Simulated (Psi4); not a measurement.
# CH2Br2 (SMILES BrCBr): B2PLYP/def2-SVPD (density fitting for correlation)

Aim: the vertical ionisation energy of CH2Br2 at B2PLYP/def2-SVPD (density fitting for correlation), from 2 runs. 

The calculation is run with Psi4 1.11.

### Step 1. The structure to begin with

The species is CH2Br2 (5 atoms), meant as a singlet with charge 0. SMILES: `BrCBr`. Geometry: relaxed at PBE0-D4/def2-TZVP.

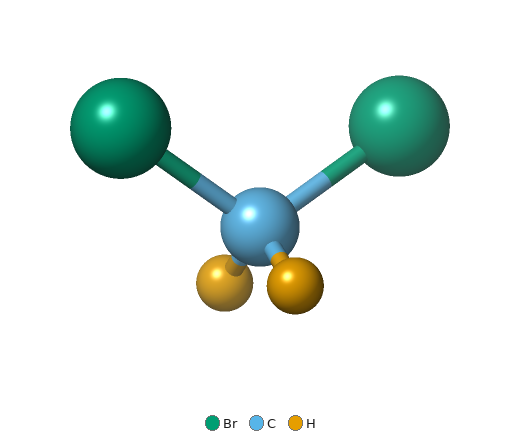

The structure, seen from a chosen angle (bromine teal, carbon blue, hydrogen amber).

### Step 2. A single-point energy at B2PLYP/def2-SVPD (density fitting for correlation)

The input, ch2br2.py:

```python
import psi4

psi4.set_memory(1600000000)
psi4.set_num_threads(1)
psi4.set_output_file('psi4.out', False)

geom = psi4.geometry("""
0 1
Br    -0.582370    -0.873340     1.500320
C     -0.105050     0.124070    -0.071970
Br     1.613500    -0.344140    -0.794330
H     -0.075830     1.173320     0.198040
H     -0.850250    -0.079900    -0.832070
symmetry c1
""")

options = {'reference': 'rks', 'puream': True, 'e_convergence': 1e-09, 'd_convergence': 1e-08, 'scf_type': 'pk', 'dft_radial_points': 99, 'dft_spherical_points': 590, 'num_frozen_docc': 19}
psi4.set_options(options)

e, wfn = psi4.energy("b2plyp/def2-SVPD", molecule=geom, return_wfn=True)
print(f'b2plyp/def2-SVPD energy: {e:.10f} Eh')
for k, v in sorted(psi4.core.scalar_variables().items()):
    print(f'{k:45s} {v:18.10f}')
```

Launch:

```console
$ python ch2br2.py
```

psi4.out:

```text
[...]
  Running in c1 symmetry.
[...]
  Nuclear repulsion =  353.005280586444883
[...]
  Multiplicity = 1
[...]
  Nalpha       = 39
  Nbeta        = 39
[...]
    Number of basis functions: 118
[...]
   @RKS iter   1: -5185.47436861775532   -2.81945e+00   1.45789e-02 ADIIS/DIIS
[...]
   @RKS iter  10: -5185.92674105075639   -5.91172e-11   9.95515e-09 DIIS
[...]
    Orbital Energies [Eh]
    ---------------------
    Doubly Occupied:
       1A   -485.816763     2A   -485.816746     3A    -63.598067
       4A    -63.598055     5A    -57.238257     6A    -57.238243
       7A    -57.235334     8A    -57.235325     9A    -57.235255
      10A    -57.235246    11A    -10.744882    12A     -9.182098
      13A     -9.182086    14A     -6.925635    15A     -6.925626
      16A     -6.913934    17A     -6.913925    18A     -6.913619
      19A     -6.913610    20A     -2.885738    21A     -2.885720
      22A     -2.881839    23A     -2.881826    24A     -2.881561
      25A     -2.881552    26A     -2.871102    27A     -2.871101
      28A     -2.871093    29A     -2.871092    30A     -0.969191
      31A     -0.883575    32A     -0.749566    33A     -0.566738
      34A     -0.502526    35A     -0.475687    36A     -0.363202
[...]
  @RKS Final Energy: -5185.92674105075639
   => Energetics <=
    Nuclear Repulsion Energy =            353.0052805864448828
    One-Electron Energy =               -7920.2616780950647808
    Two-Electron Energy =                2471.0521221539306680
    DFT Exchange-Correlation Energy =     -89.7224656960670472
    Empirical Dispersion Energy =           0.0000000000000000
    VV10 Nonlocal Energy =                  0.0000000000000000
    Total Energy =                      -5185.9267410507554814
[...]
 Multipole Moments:
 ------------------------------------------------------------------------------------
     Multipole            Electronic (a.u.)      Nuclear  (a.u.)        Total (a.u.)
 ------------------------------------------------------------------------------------
 L = 1.  Multiply by 2.5417464519 to convert [e a0] to [Debye]
 Dipole X            :          2.3019036           -2.6558432           -0.3539396
 Dipole Y            :         -2.7178198            3.1358289            0.4180091
 Dipole Z            :          1.5759436           -1.8184034           -0.2424598
 Magnitude           :                                                    0.5989921
[...]
```

The script printed:

```text
b2plyp/def2-SVPD energy: -5186.1296254989 Eh
B2PLYP DOUBLE-HYBRID CORRECTION ENERGY             -0.2028844482
B2PLYP TOTAL ENERGY                             -5186.1296254989
CURRENT ENERGY                                  -5186.1296254989
CURRENT REFERENCE ENERGY                        -5185.9267410508
DD SOLVATION ENERGY                                 0.0000000000
DFT FUNCTIONAL TOTAL ENERGY                     -5185.9267410508
DFT TOTAL ENERGY                                -5186.1296254989
DFT VV10 ENERGY                                     0.0000000000
DFT XC ENERGY                                     -89.7224656961
DOUBLE-HYBRID CORRECTION ENERGY                    -0.2028844482
GRID ELECTRONS ALPHA                               39.0000001503
GRID ELECTRONS BETA                                39.0000001503
GRID ELECTRONS TOTAL                               78.0000003007
NUCLEAR REPULSION ENERGY                          353.0052805864
ONE-ELECTRON ENERGY                             -7920.2616780951
PCM POLARIZATION ENERGY                             0.0000000000
PE ENERGY                                           0.0000000000
SCF ITERATION ENERGY                            -5185.9267410508
SCF ITERATIONS                                     10.0000000000
SCF TOTAL ENERGY                                -5185.9267410508
TWO-ELECTRON ENERGY                              2471.0521221539
XC GRID RADIAL POINTS                              99.0000000000
XC GRID SPHERICAL POINTS                          590.0000000000
XC GRID TOTAL POINTS                           279709.0000000000
```

Wall time 9.9 s (1 thread of Intel Xeon 6975P-C (Granite Rapids), shared host); peak memory 0.71 GiB.

### Step 3. The doublet cation

The input, calc.inp:

```
memory 1600 mb

molecule {
  1 2
  Br
  C 1 r2
  Br 2 r3 1 a3
  H 2 r4 3 a4 1 d4
  H 2 r5 4 a5 3 d5

  r2 = 1.922175
  r3 = 1.922092
  a3 = 113.76819
  r4 = 1.083829
  a4 = 107.77884
  d4 = 119.4386
  r5 = 1.083826
  a5 = 112.05163
  d5 = -118.41518
  symmetry c1
  no_reorient
  no_com
}

set {
  basis def2-SVPD
  reference uks
  puream true
  e_convergence 1e-09
  d_convergence 1e-08
  scf_type pk
  dft_radial_points 99
  dft_spherical_points 590
  num_frozen_docc 19
  maxiter 100
}

energy_value = energy("b2plyp")
```

Launch:

```console
$ psi4 calc.inp calc.out -n 1
```

calc.out:

```text
[...]
  Running in c1 symmetry.
[...]
  Nuclear repulsion =  353.005302791344604
[...]
  Multiplicity = 2
[...]
  Nalpha       = 39
  Nbeta        = 38
[...]
    Number of basis functions: 118
[...]
   @UKS iter   1: -5185.15832775731542   -2.50341e+00   1.40106e-02 ADIIS/DIIS
[...]
   @UKS iter  21: -5185.53776783399826   -2.16460e-10   4.33915e-09 DIIS
[...]
   @S^2 Observed:                7.549061383E-01
[...]
    Orbital Energies [Eh]
    ---------------------
    Alpha Occupied:
       1A   -486.082189     2A   -486.081027     3A    -63.862024
       4A    -63.860878     5A    -57.502094     6A    -57.501549
       7A    -57.500899     8A    -57.500420     9A    -57.498340
      10A    -57.497205    11A    -10.978522    12A     -9.446481
      13A     -9.445324    14A     -7.186832    15A     -7.185749
      16A     -7.185453    17A     -7.184161    18A     -7.174218
      19A     -7.173113    20A     -3.149129    21A     -3.148387
      22A     -3.147972    23A     -3.147199    24A     -3.140440
      25A     -3.139386    26A     -3.137128    27A     -3.135919
      28A     -3.135355    29A     -3.134213    30A     -1.219292
      31A     -1.142533    32A     -0.993127    33A     -0.805411
      34A     -0.739638    35A     -0.715175    36A     -0.624983
[...]
  @UKS Final Energy: -5185.53776783399826
   => Energetics <=
    Nuclear Repulsion Energy =            353.0053027913446044
    One-Electron Energy =               -7900.3103296398430757
    Two-Electron Energy =                2451.3293533686673982
    DFT Exchange-Correlation Energy =     -89.5620943541673427
    Empirical Dispersion Energy =           0.0000000000000000
    VV10 Nonlocal Energy =                  0.0000000000000000
    Total Energy =                      -5185.5377678339982594
[...]
 Multipole Moments:
 ------------------------------------------------------------------------------------
     Multipole            Electronic (a.u.)      Nuclear  (a.u.)        Total (a.u.)
 ------------------------------------------------------------------------------------
 L = 1.  Multiply by 2.5417464519 to convert [e a0] to [Debye]
 Dipole X            :          0.0000056           -0.0000071           -0.0000015
 Dipole Y            :         -3.1014195            3.7637931            0.6623736
 Dipole Z            :         -2.0372147            2.4550715            0.4178568
 Magnitude           :                                                    0.7831623
[...]
```

It took 26 s on 1 thread of Intel Xeon 6975P-C (Granite Rapids), shared host; peak memory 0.71 GiB.

### Step 4. Outcome

Level: B2PLYP/def2-SVPD (density fitting for correlation), 19 core orbitals frozen.

| quantity | value |
| --- | --- |
| singlet CH2Br2: total energy | -5186.12963 Eh |
| singlet CH2Br2: HOMO energy (SCF part's orbitals) | -9.26 eV |
| singlet CH2Br2: LUMO energy (SCF part's orbitals) | 0.05 eV |
| singlet CH2Br2: HOMO–LUMO gap (SCF part's orbitals) | 9.31 eV |
| doublet cation: total energy | -5185.74217 Eh |
| doublet cation: HOMO energy (SCF part's orbitals) (highest over α and β) | -14.54 eV |
| doublet cation: LUMO energy (SCF part's orbitals) (lowest over α and β) | -11.78 eV |
| doublet cation: ⟨S²⟩ | 0.755 |
| vertical ionisation energy (to the doublet cation) | 10.543 eV |

What this shows: The vertical ionisation energy comes to 10.54 eV (243 kcal/mol). −ε(HOMO) before ionisation, 9.26 eV, is 1.28 eV below this ionisation energy.
